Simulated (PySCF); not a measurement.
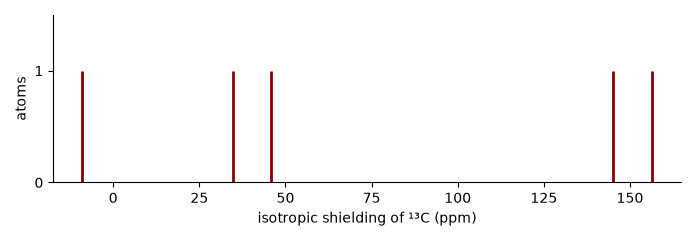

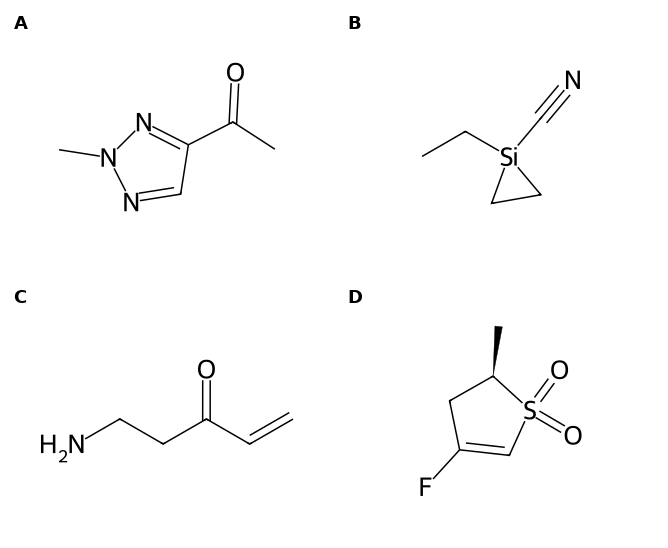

The sticks are computed shieldings of one of the molecules, for one fixed geometry (GFN2-xTB) with near-equal lines merged to their mean. Low shielding means a high chemical shift. Method: GIAO PBE0/pcSseg-1 NMR shielding, non-relativistic, gas phase (PySCF 2.14.0).

**Match the spectrum to a structure.**

A, `CC(=O)c1cnn(C)n1`. Its 5 C atoms give lines at −9.2, 34.7, 45.8, 145.0, 156.4 ppm.

Time and hardware: 4 timed runs behind this (PBE0/pcSseg-1 NMR shielding; inputs of 16 atoms) took 18 to 33 s of wall time each, on one thread of Arm Neoverse V1. The hosts were shared, so the times are rough.
